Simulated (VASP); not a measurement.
# SiHClO: charges calculation

- system: SiHClO (4 atoms in the cell)
- method: Kohn-Sham DFT of a periodic cell, PBE with TS, VASP PAW PBE potentials, recommended, no spin polarisation (VASP 6.6.1)

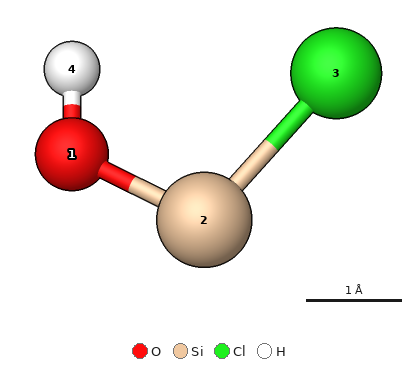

Fig. 1: The structure (ball-and-stick view of the molecule without its box, seen at a tilt; atoms are numbered from 1 in the order of the input).

**INCAR**
```
SYSTEM = SiHClO
PREC = Accurate ; ENCUT = 520
EDIFF = 1E-6 ; ISMEAR = 0
SIGMA = 0.01 ; LREAL = .False.
LASPH = .True. ; NELM = 100
ALGO = Fast ; ISIF = 2
LWAVE = .False. ; LCHARG = .False.
GGA = PE ; IVDW = 2
LORBIT = 11
```

**KPOINTS**
```
Automatic mesh
0
Gamma
  1 1 1
  0 0 0
```

**POSCAR**
```
SiHClO
1.0
   12.0000000000      0.0000000000      0.0000000000
    0.0000000000     11.0000000000      0.0000000000
    0.0000000000      0.0000000000     11.0000000000
O Si Cl H
1 1 1 1
Direct
    0.3938291700      0.5341681800      0.4810727300
    0.4336291700      0.4214500000      0.5679545500
    0.6083375000      0.4295136400      0.5474454500
    0.4480791700      0.5823681800      0.4382272700
```

Run as:
```bash
cat potpaw_PBE.64/O/POTCAR potpaw_PBE.64/Si/POTCAR potpaw_PBE.64/Cl/POTCAR potpaw_PBE.64/H/POTCAR > POTCAR
mpirun -np 1 vasp_gam > vasp.out
```

**OSZICAR**
```
N       E                     dE             d eps       ncg     rms          rms(c)
DAV:   1     0.212724701914E+03    0.21272E+03   -0.38619E+03    26   0.787E+02
DAV:   2     0.747737958021E+02   -0.13795E+03   -0.12590E+03    36   0.129E+02
DAV:   3    -0.140026260096E+02   -0.88776E+02   -0.88459E+02    39   0.127E+02
DAV:   4    -0.211000480272E+02   -0.70974E+01   -0.70588E+01    26   0.497E+01
DAV:   5    -0.211741255135E+02   -0.74077E-01   -0.73933E-01    36   0.630E+00    0.110E+01
RMM:   6    -0.190610071364E+02    0.21131E+01   -0.84033E+00    32   0.194E+01    0.538E+00
RMM:   7    -0.190205745428E+02    0.40433E-01   -0.84288E-01    33   0.571E+00    0.309E+00
RMM:   8    -0.189874290429E+02    0.33145E-01   -0.22186E-01    33   0.322E+00    0.418E-01
RMM:   9    -0.189891847548E+02   -0.17557E-02   -0.46918E-02    34   0.137E+00    0.231E-01
RMM:  10    -0.189905301541E+02   -0.13454E-02   -0.11735E-02    32   0.702E-01    0.936E-02
RMM:  11    -0.189918903086E+02   -0.13602E-02   -0.34082E-03    36   0.345E-01    0.653E-02
RMM:  12    -0.189952468620E+02   -0.33566E-02   -0.11984E-03    33   0.243E-01    0.602E-02
RMM:  13    -0.189965545795E+02   -0.13077E-02   -0.35711E-04    33   0.108E-01    0.419E-02
RMM:  14    -0.189993141539E+02   -0.27596E-02   -0.18672E-03    35   0.247E-01    0.618E-02
RMM:  15    -0.189994802681E+02   -0.16611E-03   -0.20157E-04    33   0.976E-02    0.297E-02
RMM:  16    -0.190000375344E+02   -0.55727E-03   -0.18597E-04    33   0.887E-02    0.101E-02
RMM:  17    -0.190003472262E+02   -0.30969E-03   -0.51248E-05    32   0.390E-02    0.516E-03
RMM:  18    -0.190005384827E+02   -0.19126E-03   -0.49797E-05    32   0.384E-02    0.115E-02
RMM:  19    -0.190006061150E+02   -0.67632E-04   -0.25986E-05    32   0.308E-02    0.193E-03
RMM:  20    -0.190006221216E+02   -0.16007E-04   -0.53592E-06    30   0.137E-02    0.215E-03
RMM:  21    -0.190006352682E+02   -0.13147E-04   -0.23274E-06    25   0.658E-03    0.526E-04
RMM:  22    -0.190006367317E+02   -0.14635E-05   -0.59442E-07    22   0.352E-03    0.549E-04
RMM:  23    -0.190006380185E+02   -0.12868E-05   -0.29408E-07    20   0.235E-03    0.206E-04
RMM:  24    -0.190006383604E+02   -0.34187E-06   -0.86591E-08    17   0.194E-03
   1 F= -.19006028E+02 E0= -.19006028E+02  d E =-.691358E-12
```

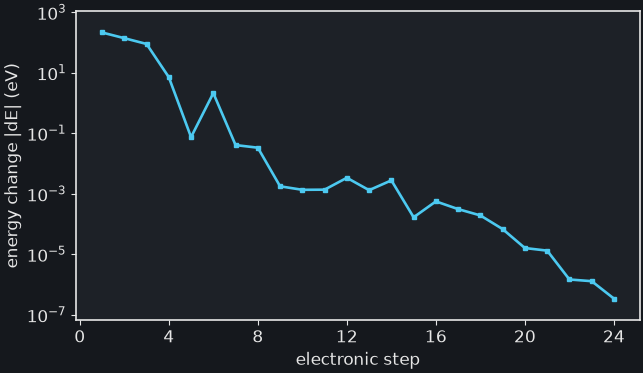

Fig. 2: Convergence of the self-consistent field: energy change |dE| against the electronic step. It takes 24 electronic steps. The density is held fixed in the first few steps, and dE rises again when its update begins.

**Parts of OUTCAR**
```
SYSTEM = SiHClO
   PREC = Accurate
   ENCUT = 520
   EDIFF = 1E-6
   ISMEAR = 0
   LREAL = .False.
   LASPH = .True.
   NELM = 100
   ISIF = 2
   GGA = PE
   IVDW = 2
   LORBIT = 11
  IVDW =   2
  VDW_C6AU =     15.600   305.000    94.600     6.500 au
  VDW_ALPHA =    5.400  37.000  15.000   4.500 au
  VDW_R0AU =    3.194   4.195   3.704   3.099 au
  VDW_RADIUS =    50.000 A
  VDW_IDAMPF =  0
  VDW_S6 =     1.000
  VDW_SR =     0.940
  VDW_D =    20.000

 ion  position               nearest neighbor table
   1  0.394  0.534  0.481-   4 0.96   2 1.64
   2  0.434  0.421  0.568-   1 1.64   3 2.11
   3  0.608  0.430  0.547-   2 2.11
   4  0.448  0.582  0.438-   1 0.96

  LATTYP: Found a simple tetragonal cell.
 ALAT       =    11.0000000000
 C/A-ratio  =     1.0909090909

  Lattice vectors:

 A1 = (   0.0000000000,  11.0000000000,   0.0000000000)
 A2 = (   0.0000000000,   0.0000000000,  11.0000000000)
 A3 = (  12.0000000000,   0.0000000000,   0.0000000000)

Analysis of symmetry for initial positions (statically):
=====================================================================
 Subroutine PRICEL returns:
 Original cell was already a primitive cell.

 Routine SETGRP: Setting up the symmetry group for a
 simple tetragonal supercell.

 Subroutine GETGRP returns: Found  1 space group operations
 (whereof  1 operations were pure point group operations)
 out of a pool of 16 trial point group operations.

The static configuration has the point symmetry C_1 .

Analysis of symmetry for dynamics (positions and initial velocities):
=====================================================================
 Subroutine PRICEL returns:
 Original cell was already a primitive cell.

 Routine SETGRP: Setting up the symmetry group for a
 simple tetragonal supercell.

 Subroutine GETGRP returns: Found  1 space group operations
 (whereof  1 operations were pure point group operations)
 out of a pool of 16 trial point group operations.

The dynamic configuration has the point symmetry C_1 .

 Subroutine INISYM returns: Found  1 space group operations
 (whereof  1 operations are pure point group operations),
 and found     1 'primitive' translations

----------------------------------------------------------------------------------------

                                     Primitive cell

  volume of cell :    1452.0000

  direct lattice vectors                    reciprocal lattice vectors
    12.000000000  0.000000000  0.000000000     0.083333333  0.000000000  0.000000000
     0.000000000 11.000000000  0.000000000     0.000000000  0.090909091  0.000000000
     0.000000000  0.000000000 11.000000000     0.000000000  0.000000000  0.090909091

  length of vectors
    12.000000000 11.000000000 11.000000000     0.083333333  0.090909091  0.090909091

  position of ions in fractional coordinates (direct lattice)
     0.393829170  0.534168180  0.481072730
     0.433629170  0.421450000  0.567954550
     0.608337500  0.429513640  0.547445450
     0.448079170  0.582368180  0.438227270

  ion indices of the primitive-cell ions
   primitive index   ion index
                 1           1
                 2           2
                 3           3
                 4           4

----------------------------------------------------------------------------------------

 KPOINTS: Automatic mesh

Automatic generation of k-mesh.
 Grid dimensions read from file:
 generate k-points for:    1    1    1

 Generating k-lattice:

  Cartesian coordinates                     Fractional coordinates (reciprocal lattice)
     0.083333333  0.000000000  0.000000000     1.000000000  0.000000000  0.000000000
     0.000000000  0.090909091  0.000000000     0.000000000  1.000000000  0.000000000
     0.000000000  0.000000000  0.090909091     0.000000000  0.000000000  1.000000000

  Length of vectors
     0.083333333  0.090909091  0.090909091

  Shift w.r.t. Gamma in fractional coordinates (k-lattice)
     0.000000000  0.000000000  0.000000000

 Subroutine IBZKPT returns following result:
 ===========================================

 Found      1 irreducible k-points:

 Following reciprocal coordinates:
            Coordinates               Weight
  0.000000  0.000000  0.000000      1.000000
   k-points           NKPTS =      1   k-points in BZ     NKDIM =      1   number of bands    NBANDS=     13
   number of dos      NEDOS =    301   number of ions     NIONS =      4
   total plane-waves  NPLWV = 635040
   dimension x,y,z NGX =    90 NGY =   84 NGZ =   84
   dimension x,y,z NGXF=   180 NGYF=  168 NGZF=  168
   ions per type =               1   1   1   1
   NGX,Y,Z   is equivalent  to a cutoff of  12.47, 12.70, 12.70 a.u.
   NGXF,Y,Z  is equivalent  to a cutoff of  24.94, 25.39, 25.39 a.u.
 SYSTEM =  SiHClO
   PREC   = accura    normal or accurate (medium, high low for compatibility)
   ISTART =      0    job   : 0-new  1-cont  2-samecut
   ICHARG =      2    charge: 1-file 2-atom 10-const
   ISPIN  =      1    spin polarized calculation?
   LNONCOLLINEAR =      F non collinear calculations
   LSORBIT =      F    spin-orbit coupling
   LASPH  =      T    aspherical Exc in radial PAW
   ENCUT  =  520.0 eV  38.22 Ry    6.18 a.u.  22.31 20.45 20.45*2*pi/ulx,y,z
   NELM   =    100;   NELMIN=  2; NELMDL= -5     # of ELM steps
   EDIFF  = 0.1E-05   stopping-criterion for ELM
   LREAL  =      F    real-space projection
   EDIFFG = 0.1E-04   stopping-criterion for IOM
   NSW    =      0    number of steps for IOM
   IBRION =     -1    ionic relax: 0-MD 1-quasi-New 2-CG
   NFREE  =      0    steps in history (QN), initial steepest desc. (CG)
   ISIF   =      2    stress and relaxation
   ISYM   =      2    0-nonsym 1-usesym 2-fastsym
   POTIM  = 0.5000    time-step for ionic-motion
   TEBEG  =    0.0;   TEEND  =   0.0 temperature during run
   PSTRESS=    0.0 pullay stress
   NELECT =      18.0000    total number of electrons
   NUPDOWN=      -1.0000    fix difference up-down
   EMIN   =  10.00;   EMAX   =-10.00  energy-range for DOS
   EFERMI =   0.00;   METHOD = LEGACY
   ISMEAR =     0;   SIGMA  =   0.01  broadening in eV -4-tet -1-fermi 0-gaus
   EFERMI_NEDOS =   21; number of points for ismear=-14 and -15
   IALGO  =     68    algorithm
   IMIX   =      4    mixing-type and parameters
     AMIX     =   0.40;   BMIX     =  1.00
     AMIX_MAG =   1.60;   BMIX_MAG =  1.00
  volume/ion in A,a.u.               =     363.00      2449.64
  Fermi-wavevector in a.u.,A,eV,Ry     =   0.378887  0.715993  1.953193  0.143556
  Thomas-Fermi vector in A             =   1.312529
   LORBIT       =     11    0 simple, 1 ext, 2 COOP (PROOUT), +10 PAW based schemes
   GGA     = PE    functional components
   LHFCALC =     F    Hartree Fock is set to
   AEXX    =    0.0000 exact exchange contribution
   IVDW    =     2    specifies the selected vdW correction
   LEPSILON=     F    determine dielectric tensor
   LRPA    =     F    only Hartree local field effects (RPA)
 non-spin polarized calculation
 RMM-DIIS sequential band-by-band and
 Gauss-broadening in eV      SIGMA  =   0.01
  energy-cutoff  :      520.00
  volume of cell :     1452.00
 maximum number of plane-waves:     19579
 NGX is ok and might be reduce to    90
   NGX = 45   NGY = 41   NGZ = 41

 number of electron      17.9999998 magnetization

 Free energy of the ion-electron system (eV)
  ---------------------------------------------------
  ext. energy  EPLUGINS =         0.00000000
  ---------------------------------------------------
  free energy    TOTEN  =       -19.00063836 eV

  energy without entropy =      -19.00063836  energy(sigma->0) =      -19.00063836

 E-fermi :  -6.2321     XC(G=0):  -0.8777     alpha+bet : -0.3654

 val. band max:       -6.2798751461   @ k =   0.0000   0.0000   0.0000
 cond. band min:      -2.5732282717   @ k =   0.0000   0.0000   0.0000
 fundamental gap:      3.7066468744
 Fermi energy:        -6.2321021577

 k-point     1 :       0.0000    0.0000    0.0000
  band No.  band energies     occupation
      1     -25.5621      2.00000
      2     -20.2512      2.00000
      3     -14.0247      2.00000
      4     -11.0479      2.00000
      5      -9.0393      2.00000
      6      -8.9679      2.00000
      7      -7.8223      2.00000
      8      -7.6039      2.00000
      9      -6.2799      2.00000
     10      -2.5732      0.00000
     11      -0.6758      0.00000
     12      -0.3416      0.00000
     13       0.2027      0.00000

------------------------ aborting loop because EDIFF is reached ----------------------------------------

  Hirshfeld charges:
            ion         q(e)
   ------------------------------
      1     O       -0.27216938
      2     Si       0.26949018
      3     Cl      -0.16035024
      4     H        0.16302944

  Tkatchenko/Scheffler method for vdW energy calculation

  Number of pair interactions contributing to vdW energy:    3566

  Edisp (eV):   -0.00539

  FORCE on cell =-STRESS in cart. coord.  units (eV):
  Direction    XX          YY          ZZ          XY          YZ          ZX
  --------------------------------------------------------------------------------------
  -------------------------------------------------------------------------------------
  Total       0.80199     0.64997     0.39448    -0.04199    -0.56229    -0.03007
  in kB       0.88494     0.71720     0.43528    -0.04633    -0.62044    -0.03318
  external pressure =        0.68 kB  Pullay stress =        0.00 kB

 VOLUME and BASIS-vectors are now :
 -----------------------------------------------------------------------------
  energy-cutoff  :      520.00
  volume of cell :     1452.00
      direct lattice vectors                 reciprocal lattice vectors
    12.000000000  0.000000000  0.000000000     0.083333333  0.000000000  0.000000000
     0.000000000 11.000000000  0.000000000     0.000000000  0.090909091  0.000000000
     0.000000000  0.000000000 11.000000000     0.000000000  0.000000000  0.090909091

 POSITION                                       TOTAL-FORCE (eV/Angst)
 -----------------------------------------------------------------------------------
      4.72595      5.87585      5.29180        -0.566189      0.066287     -0.011051
      5.20355      4.63595      6.24750        -0.045720     -0.386687      0.312079
      7.30005      4.72465      6.02190         0.251555     -0.035075      0.009426
      5.37695      6.40605      4.82050         0.360354      0.355475     -0.310454
 -----------------------------------------------------------------------------------
    total drift:                               -0.000508      0.000301     -0.000083

  FREE ENERGIE OF THE ION-ELECTRON SYSTEM (eV)
  ---------------------------------------------------
  free  energy   TOTEN  =       -19.0060278199 eV

  energy  without entropy=      -19.0060278199  energy(sigma->0) =      -19.00602782

 total charge

# of ion       s       p       d       tot
------------------------------------------
    1        1.571   3.611   0.000   5.182
    2        0.895   0.683   0.000   1.578
    3        1.607   3.534   0.000   5.141
    4        0.619   0.129   0.000   0.748
--------------------------------------------------
tot          4.691   7.957   0.000  12.648
```

**CONTCAR**
```
SiHClO
   1.00000000000000
    12.0000000000000000    0.0000000000000000    0.0000000000000000
     0.0000000000000000   11.0000000000000000    0.0000000000000000
     0.0000000000000000    0.0000000000000000   11.0000000000000000
  O               Si              Cl              H
     1     1     1     1
Direct
     0.3938291699999965    0.5341681800000018    0.4810727300000011
     0.4336291700000032    0.4214500000000001    0.5679545500000032
     0.6083374999999975    0.4295136400000032    0.5474454499999979
     0.4480791699999997    0.5823681800000031    0.4382272699999987

  0.00000000E+00  0.00000000E+00  0.00000000E+00
  0.00000000E+00  0.00000000E+00  0.00000000E+00
  0.00000000E+00  0.00000000E+00  0.00000000E+00
  0.00000000E+00  0.00000000E+00  0.00000000E+00
```

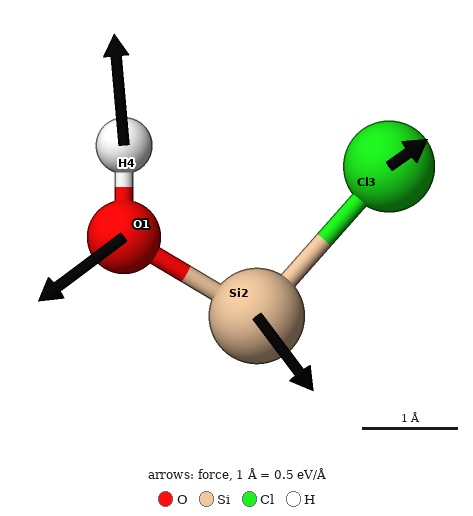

Fig. 3: Forces on the atoms as black arrows (ball-and-stick view of the molecule without its box, seen on its broad side; atoms are numbered from 1 in the order of the input). The largest act on H4 (0.59 eV/Å); O1 (0.57 eV/Å); Si2 (0.50 eV/Å); Cl3 (0.25 eV/Å). The geometry is not a stationary point of this energy.

**Results in brief**

- outcome: converged
- electrons treated: 18
- free energy: −19.0060 eV
- dispersion energy: −0.0054 eV
- Fermi energy of the self-consistent step: −6.232 eV
- gap on the k-point mesh: 3.71 eV
- largest force (length of the vector): 0.594 eV/Å
- hardware: 1 thread of Intel Xeon @ 2.50GHz (Skylake/Cascade Lake), 176 GiB of memory available, shared host
- wall time: 2.8 min
- peak memory: 1.1 GiB
